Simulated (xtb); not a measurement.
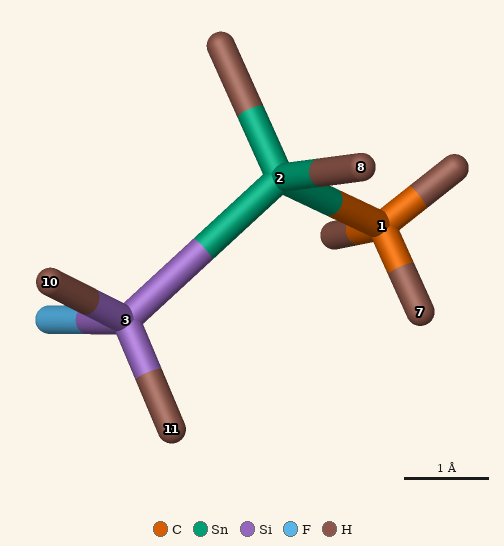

The structure as given in the input (stick view, seen at a tilt; atoms are numbered from 1 in the order of the input). Sticks mark near contacts. Bond lengths as drawn: C–H 1.12 to 1.14 Å, C–Sn 2.09 Å, F–Si 1.71 Å, H–Si 1.44 to 1.48 Å, H–Sn 1.74 to 1.77 Å and Si–Sn 2.52 Å.

## Geometry relaxation, with input and output: CH7FSiSn (part 1 of 4)

- system: CH7FSiSn, SMILES [CH3][SnH2][SiH2]F
- method: GFN-FF (xtb 6.7.1)

The geometry: force field.

The input (coord):
```
$coord
      0.598287291057      3.250517906969     -1.194117938151  c
      1.350965206495     -0.623798593739     -1.020074162073  sn
     -1.777854338048     -2.711945961450      1.906922632360  si
     -1.338493014072     -1.372319111703      4.815589083384  f
      1.860624342307      4.263222137156     -2.548106706445  h
      0.668207157668      4.208798024767      0.693340515125  h
     -1.396885551323      3.596148815163     -1.923174277032  h
      1.162748484482     -1.925064003156     -4.044013906699  h
      4.445013790345     -0.994940804615      0.198043297861  h
     -1.131001085589     -5.424647813351      2.146539904962  h
     -4.318213167382     -2.373684985142      1.007601969650  h
$end
```

File .CHRG:
```
0
```

File .UHF:
```
0
```

Run as:
```bash
xtb coord --molden --gff --opt vtight > xtb.out
```

What the program printed:
```
* xtb version 6.7.1
   ID    Z sym.   atoms
    1    6 c      1
    2   50 sn     2
    3   14 si     3
    4    9 f      4
    5    1 h      5-11

           -------------------------------------------------
          |                Calculation Setup                |
           -------------------------------------------------

          program call               : xtb coord --molden --gff --opt vtight
          coordinate file            : coord
          omp threads                :                     1

          charge from .CHRG file: 0

          ==================== Thresholds ====================
          CN  :   150.00000
          rep :   500.00000
          disp:  2500.00000
          HB1 :   250.00000
          HB2 :   450.00000

          Pauling EN used:
          Z : 1  EN :  2.20
          Z : 6  EN :  2.55
          Z : 9  EN :  3.98
          Z :14  EN :  1.90
          Z :50  EN :  1.96
          electric field strengths (au): 0.000

           -------------------------------------------------
          |           Force Field Initialization            |
           -------------------------------------------------

          distances ...
          ----------------------------------------
          generating topology and atomic info file ...
          pair mat ...
          computing topology distances matrix with Floyd-Warshall algo ...
          making topology EEQ charges ...
          #fragments for EEQ constrain: 1
          ----------------------------------------
          generating topology and atomic info file ...
          pair mat ...
          computing topology distances matrix with Floyd-Warshall algo ...
          making topology EEQ charges ...
          #fragments for EEQ constrain: 1
          rings ...
          # BATM   54
          # H in HB   4

  atom   neighbors  erfCN metchar sp-hybrid imet pi  qest     coordinates
    1  c       4    3.47   0.00         3    0    0  -0.088    0.598287    3.250518   -1.194118
    2  sn      4    3.43   0.04         3    0    0   0.173    1.350965   -0.623799   -1.020074
    3  si      4    3.45   0.03         3    0    0   0.184   -1.777854   -2.711946    1.906923
    4  f       1    0.97   0.00         0    0    0  -0.362   -1.338493   -1.372319    4.815589
    5  h       1    0.97   0.01         0    0    0   0.036    1.860624    4.263222   -2.548107
    6  h       1    0.97   0.01         0    0    0   0.036    0.668207    4.208798    0.693341
    7  h       1    0.96   0.01         0    0    0   0.036   -1.396886    3.596149   -1.923174
    8  h       1    0.95   0.01         0    0    0  -0.010    1.162748   -1.925064   -4.044014
    9  h       1    0.94   0.02         0    0    0  -0.010    4.445014   -0.994941    0.198043
   10  h       1    0.95   0.01         0    0    0   0.003   -1.131001   -5.424648    2.146540
   11  h       1    0.97   0.01         0    0    0   0.003   -4.318213   -2.373685    1.007602

          #atoms :   11
          #bonds :   10
          #angl  :   18
          #tors  :   18
          #nmol  :   1
          #optfrag :   1
           -------------------------------------------------
          |                   G F N - F F                   |
          |          A general generic force-field          |
          |                  Version 1.0.3                  |
           -------------------------------------------------
          Number of HB bonds (bound hydrogen)     24
          Number of HB bonds (unbound hydrogen)   0
          Number of XB bonds                      0

 E+G (total)                   0 d,  0 h,  0 min,  0.000 sec
 distance/D3 list               ...        0 min,  0.000 sec (  0.759%)
 non bonded repulsion           ...        0 min,  0.000 sec ( 12.894%)
 dCN                            ...        0 min,  0.000 sec (  5.055%)
 EEQ energy and q               ...        0 min,  0.000 sec ( 10.917%)
 D3                             ...        0 min,  0.000 sec ( 12.356%)
 EEQ gradient                   ...        0 min,  0.000 sec (  4.945%)
 bonds                          ...        0 min,  0.000 sec ( 13.848%)
 bend and torsion               ...        0 min,  0.000 sec ( 14.801%)
 bonded ATM                     ...        0 min,  0.000 sec (  6.905%)
 HB/XB (incl list setup)        ...        0 min,  0.000 sec (  9.776%)

         :::::::::::::::::::::::::::::::::::::::::::::::::::::
         ::                     SUMMARY                     ::
         :::::::::::::::::::::::::::::::::::::::::::::::::::::
         :: total energy              -1.033632053907 Eh    ::
         :: gradient norm              0.093852331689 Eh/a0 ::
         ::.................................................::
         :: bond energy               -1.048820909712 Eh    ::
         :: angle energy               0.012640046769 Eh    ::
         :: torsion energy             0.000008492641 Eh    ::
         :: repulsion energy           0.046125546698 Eh    ::
         :: electrostat energy        -0.038467887954 Eh    ::
         :: dispersion energy         -0.004937599138 Eh    ::
         :: HB energy                  0.000000000000 Eh    ::
         :: XB energy                  0.000000000000 Eh    ::
         :: bonded atm energy         -0.000179743211 Eh    ::
         :: external energy            0.000000000000 Eh    ::
         :: add. restraining           0.000000000000 Eh    ::
         :: total charge              -0.000000000000 e     ::
         :::::::::::::::::::::::::::::::::::::::::::::::::::::

      -----------------------------------------------------------
     |                   =====================                   |
     |                        A N C O P T                        |
     |                   =====================                   |
     |               Approximate Normal Coordinate               |
     |                Rational Function Optimizer                |
      -----------------------------------------------------------
      -----------------------------------------------------------
     |                   =====================                   |
     |                        A N C O P T                        |
     |                   =====================                   |
     |               Approximate Normal Coordinate               |
     |                Rational Function Optimizer                |
      -----------------------------------------------------------

          ...................................................
          :                      SETUP                      :
          :.................................................:
          :   optimization level         verytight          :
          :   max. optcycles                   220          :
          :   ANC micro-cycles                  20          :
          :   degrees of freedom                27          :
          :.................................................:
          :   RF solver                   davidson          :
          :   write xtbopt.log                true          :
          :   linear?                        false          :
          :   energy convergence         0.1000000E-06 Eh   :
          :   grad. convergence          0.2000000E-03 Eh/α :
          :   maxmium RF displ.          1.0000000          :
          :   Hlow (freq-cutoff)         0.1000000E-01      :
          :   Hmax (freq-cutoff)         5.0000000          :
          :   S6 in model hess.         20.0000000          :
          ...................................................

generating ANC from exact Hessian ...
Using GFN-FF Lindh-Hessian
 Shifting diagonal of input Hessian by    9.9544229822806883E-003
 Lowest  eigenvalues of input Hessian
    0.000000    0.000000    0.000000    0.000000    0.000000    0.000000
    0.010000    0.010105    0.010159    0.010292    0.011267    0.011694
    0.012080    0.012730    0.013182    0.022860    0.042507    0.048197
 Highest eigenvalues
    0.436713    0.728038    0.839562    1.069365    1.147168    1.330517

........................................................................
.............................. CYCLE    1 ..............................
........................................................................
     iter. time                 ...        0 min,  0.000 sec
 * total energy  :    -1.0336321 Eh     change        0.0000000E+00 Eh
   gradient norm :     0.0938523 Eh/α   predicted     0.0000000E+00 (   0.00%)
   displ. norm   :     0.2885873 α      lambda       -0.1430391E-01
   maximum displ.:     0.1626788 α      in ANC's #10, #15, #17, ...

........................................................................
.............................. CYCLE    2 ..............................
........................................................................
     iter. time                 ...        0 min,  0.000 sec
 * total energy  :    -1.0424472 Eh     change       -0.8815191E-02 Eh
   gradient norm :     0.0506441 Eh/α   predicted    -0.7747589E-02 ( -12.11%)
   displ. norm   :     0.2960641 α      lambda       -0.7599620E-02
   maximum displ.:     0.1428735 α      in ANC's #13, #5, #16, ...

........................................................................
.............................. CYCLE    3 ..............................
........................................................................
     iter. time                 ...        0 min,  0.000 sec
 * total energy  :    -1.0465193 Eh     change       -0.4072070E-02 Eh
   gradient norm :     0.0226265 Eh/α   predicted    -0.4132880E-02 (   1.49%)
   displ. norm   :     0.2932807 α      lambda       -0.2414542E-02
   maximum displ.:     0.2066911 α      in ANC's #10, #5, #8, ...

........................................................................
.............................. CYCLE    4 ..............................
........................................................................
     iter. time                 ...        0 min,  0.000 sec
 * total energy  :    -1.0478115 Eh     change       -0.1292162E-02 Eh
   gradient norm :     0.0163507 Eh/α   predicted    -0.1311111E-02 (   1.47%)
   displ. norm   :     0.1905789 α      lambda       -0.9796012E-03
   maximum displ.:     0.1507145 α      in ANC's #5, #16, #4, ...

........................................................................
.............................. CYCLE    5 ..............................
........................................................................
     iter. time                 ...        0 min,  0.000 sec
 * total energy  :    -1.0484637 Eh     change       -0.6522502E-03 Eh
   gradient norm :     0.0072060 Eh/α   predicted    -0.5075922E-03 ( -22.18%)
   displ. norm   :     0.1589253 α      lambda       -0.3201186E-03
   maximum displ.:     0.1226351 α      in ANC's #5, #2, #4, ...

........................................................................
.............................. CYCLE    6 ..............................
........................................................................
     iter. time                 ...        0 min,  0.000 sec
 * total energy  :    -1.0486593 Eh     change       -0.1955382E-03 Eh
   gradient norm :     0.0030066 Eh/α   predicted    -0.1641042E-03 ( -16.08%)
   displ. norm   :     0.0901426 α      lambda       -0.7624501E-04
   maximum displ.:     0.0559782 α      in ANC's #5, #2, #9, ...

........................................................................
.............................. CYCLE    7 ..............................
........................................................................
     iter. time                 ...        0 min,  0.000 sec
 * total energy  :    -1.0487132 Eh     change       -0.5391089E-04 Eh
   gradient norm :     0.0019574 Eh/α   predicted    -0.3843210E-04 ( -28.71%)
   displ. norm   :     0.1293449 α      lambda       -0.4540032E-04
   maximum displ.:     0.0738315 α      in ANC's #2, #9, #5, ...

........................................................................
.............................. CYCLE    8 ..............................
........................................................................
     iter. time                 ...        0 min,  0.000 sec
 * total energy  :    -1.0487445 Eh     change       -0.3136159E-04 Eh
   gradient norm :     0.0012105 Eh/α   predicted    -0.2286985E-04 ( -27.08%)
   displ. norm   :     0.0363350 α      lambda       -0.1016794E-04
   maximum displ.:     0.0207728 α      in ANC's #2, #5, #8, ...

........................................................................
.............................. CYCLE    9 ..............................
........................................................................
     iter. time                 ...        0 min,  0.000 sec
 * total energy  :    -1.0487555 Eh     change       -0.1097288E-04 Eh
   gradient norm :     0.0007036 Eh/α   predicted    -0.5085231E-05 ( -53.66%)
   displ. norm   :     0.0524958 α      lambda       -0.9252159E-05
   maximum displ.:     0.0364841 α      in ANC's #2, #5, #8, ...

........................................................................
.............................. CYCLE   10 ..............................
........................................................................
     iter. time                 ...        0 min,  0.000 sec
 * total energy  :    -1.0487634 Eh     change       -0.7905074E-05 Eh
   gradient norm :     0.0005277 Eh/α   predicted    -0.4630918E-05 ( -41.42%)
   displ. norm   :     0.0319081 α      lambda       -0.2861978E-05
   maximum displ.:     0.0259962 α      in ANC's #2, #1, #4, ...
```

The xtb run behind this (11 atoms in its input) took 0.06 s of wall time on one thread of Intel Xeon Platinum 8175M (Skylake/Cascade Lake). The host was shared with other jobs, which can slow a run.
